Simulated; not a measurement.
C₃H₆FN: several calculations on one system

### Relaxation

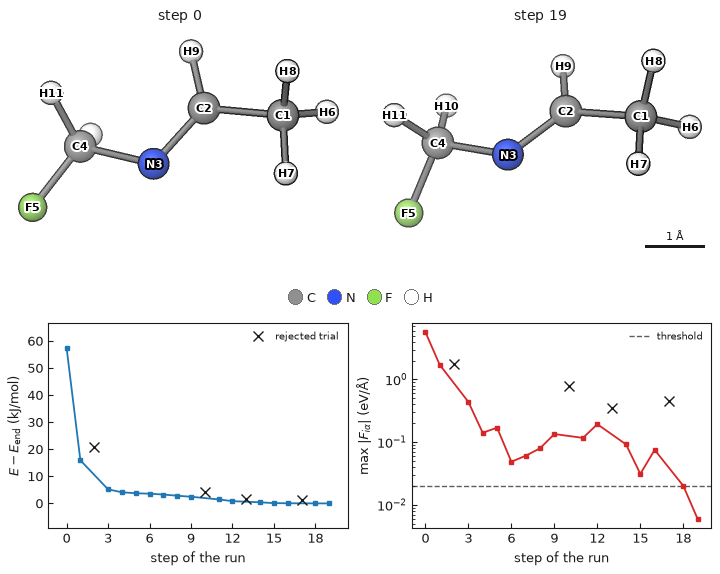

First and last geometry of a relaxation of C$_{3}$H$_{6}$FN, with the history of the run. The picture is a ball-and-stick view, seen at a tilt.

The run was meant to prepare an end point of a later path (hydrogen shift) calculation, from a guessed geometry; whether the relaxed structure still is that end point isn't judged here.

All numbers below come from RKS PBE0-D4/def2-SVP. Settings: no spin polarisation; force threshold 0.02 eV/Å; at most 50 steps.

### What do the curves and the structures tell?

It converged. The largest moves after the best rigid fit, 0.57 Å, are those of H10 and H11. Largest moves by element: H 0.57 Å, F 0.54 Å, N 0.20 Å, C 0.16 Å. Among the contacts that change: N3–C4 1.526 → 1.424 Å, C1–H6 1.023 → 1.102 Å, C4–H10 1.038 → 1.111 Å, C4–H11 1.159 → 1.106 Å. Bond angles that change, for instance: C2–N3–C4 111.7° → 118.1°, H6–C1–H8 112.4° → 106.6°, F5–C4–H10 113.0° → 108.1°. Among other motions, groups turn about N3–C4 by about 45°. Over 15 accepted moves (19 points after the start) the energy falls by 57.5 kJ/mol. Largest force component: 5.7 eV/Å at the start, 0.006 eV/Å at the end. The line search rejected the trial steps at points 2, 10, 13, 17 of the run, counted from 0. Cost: 35 s on 2 threads of Intel(R) Xeon(R) Platinum 8488C (Sapphire Rapids), with other jobs on the host, peak memory 0.22 GiB.

### Relaxation

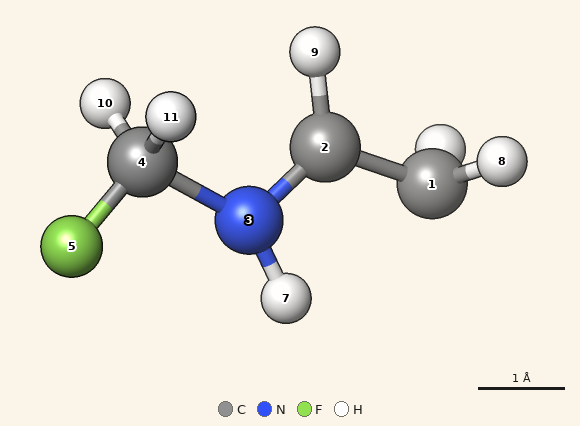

Starting structure of C3H6FN. The picture is a ball-and-stick view, seen at a tilt.

The run was meant to prepare an end point of a later path (hydrogen shift) calculation, from a guessed geometry; whether the relaxed structure still is that end point isn't judged here.

Theory: RKS PBE0-D4/def2-SVP.

Input file:
```yaml
crystal:
  periodic: [false, false, false]
  atoms:
    - { symbol: C, position_ang: [-0.863, -1.363, -0.9697] }
    - { symbol: C, position_ang: [-0.1488, -0.4792, -0.0098] }
    - { symbol: "N", position_ang: [0.0458, 0.7679, -0.2669] }
    - { symbol: C, position_ang: [0.9112, 1.4364, 0.798] }
    - { symbol: F, position_ang: [1.0184, 2.7172, 0.4282] }
    - { symbol: H, position_ang: [-0.2815, -2.1367, -1.3009] }
    - { symbol: H, position_ang: [-0.45299, 0.90796, -1.16867] }
    - { symbol: H, position_ang: [-1.7579, -1.7019, -0.4875] }
    - { symbol: H, position_ang: [0.211, -0.9631, 0.9517] }
    - { symbol: H, position_ang: [1.8304, 0.9798, 0.9513] }
    - { symbol: H, position_ang: [0.2882, 1.4166, 1.7755] }
basis:
  gaussian: { orbitals: def2-SVP }
hamiltonian:
  xc: pbe0
  dispersion: d4
relax:
  f_tol: 0.02
  max_steps: 50
```

Launched with:
```bash
dft run input.yaml --threads 2 --pin off --max-ram 3072MiB --backend cpu --events-out ev --progress --plain --runs-dir out
```

### What does the optimiser find from here?

H7 moves most after the best rigid fit: 1.37 Å. By element the largest moves are H 1.37 Å, F 1.06 Å, N 0.75 Å, C 0.28 Å. Some distances before and after: C1–C2 1.487 → 1.338 Å, N3–C4 1.526 → 1.402 Å, C2–N3 1.288 → 1.384 Å, C1–H6 1.023 → 1.094 Å. Among the angles between lasting bonds that change: C4–N3–H7 144.9° → 116.2°, C2–C1–H8 107.4° → 120.1°, C2–N3–H7 103.4° → 115.9°. The energy falls by 93.9 kcal/mol in 17 accepted moves (18 points after the start). Largest force component: 5.2 eV/Å at the start, 0.009 eV/Å at the end. The line search rejected the trial step at point 15 of the run, counted from 0.

History of the run:

```
step  E − E(0), kcal/mol  largest force component, eV/Å      note
   0                0.00                         5.1848          
   1              -20.56                         1.7964          
   2              -30.95                         1.8975          
   3              -46.33                         2.9500          
   4              -65.54                         2.3856          
   5              -78.38                         2.2999          
   6              -83.77                         1.2887          
   7              -84.13                         1.7497          
   8              -87.36                         0.9319          
   9              -89.56                         0.8508          
  10              -91.41                         0.5152          
  11              -92.51                         0.6673          
  12              -93.22                         0.4074          
  13              -93.45                         0.2310          
  14              -93.63                         0.2166          
  15              -93.61                         0.2758  rejected
  16              -93.81                         0.0576          
  17              -93.85                         0.0220          
  18              -93.85                         0.0090
```

The structure at the end:

```xyz
11

C    -0.9759   -1.3806   -0.7295
C    -0.3706   -0.5621    0.1390
N     0.6426    0.3365   -0.1451
C     0.9254    1.4130    0.7081
F     0.0116    2.4484    0.6137
H    -0.7336   -1.3772   -1.7961
H     0.8432    0.4804   -1.1283
H    -1.7314   -2.0850   -0.3818
H    -0.6437   -0.5850    1.2004
H     1.9161    1.8292    0.4666
H     0.9170    1.0643    1.7542
```

The end point in the same view:

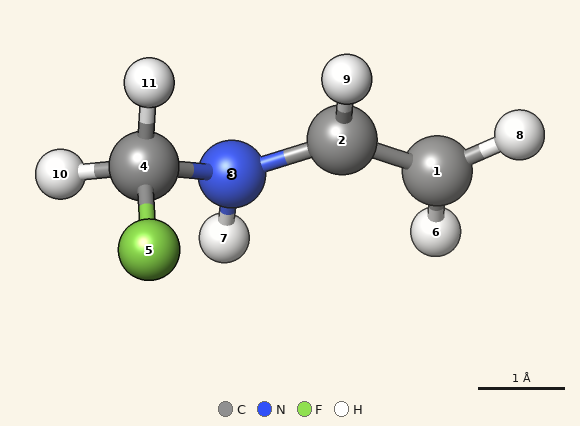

### Path

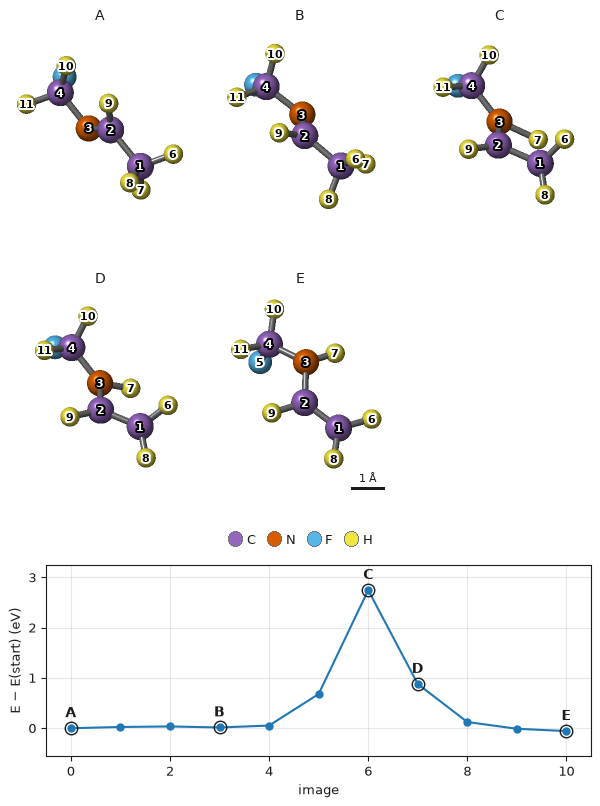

NEB run on C$_{3}$H$_{6}$FN. Images are numbered from 0 (start) to 10 (end). Frames A to E are images 0, 3, 6, 7, 10. A ball-and-stick model, seen from a free direction.

Theory: RKS PBE0-D4/def2-SVP. Settings: 9 movable images; climbing image; force threshold 0.05 eV/Å; iteration limit 60; starting path through a guess of the saddle point.

Q: What happens along the path, and what is the barrier?

A: The path has more than one stage, and so few images may leave a stage unresolved. Breaking: C1–H7 (1.10 → 1.51 at the top → 2.63 Å). Forming: N3–H7 (2.55 → 1.32 at the top → 1.01 Å). Forward barrier 2.75 eV, backward barrier 2.80 eV, with image 6 at the top; the reaction energy is −0.06 eV. The band converged in 13 iterations. The largest component of the band force went from 8.6 to 0.049 eV/Å. The climbing image converged on the top of the path. Its vibrational analysis gives one imaginary mode (1976i cm⁻¹), as a transition state must have.

Cost: 3.3 min on 2 threads of Intel(R) Xeon(R) Platinum 8488C (Sapphire Rapids) (shared host), peak memory 0.23 GiB.
